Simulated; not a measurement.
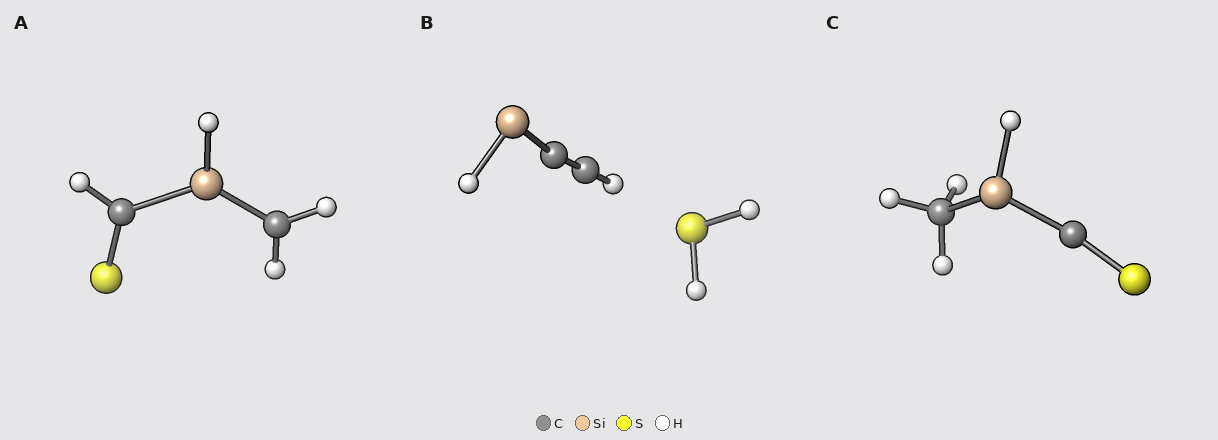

3 stationary structures of one formula. Geometries: PBE0-D4/def2-TZVP. Electronic energies: RHF-CCSD(T) (frozen core)/def2-TZVPP, without zero-point energy. No frequency run is at hand to confirm each as a minimum. Each is one conformer, not always the lowest.

Rank them by energy, lowest first.

Answer. C is lowest (C1); A lies 21.7 kJ/mol above it (Cs), B lies 143.5 kJ/mol above it.

Time and hardware: 3 timed runs behind this (CCSD(T)/def2-TZVPP; inputs of 8 atoms) took 46 to 54 s of wall time each, on 2 threads of Arm Neoverse V2. The hosts were shared, so the times are rough. The program was a development build.
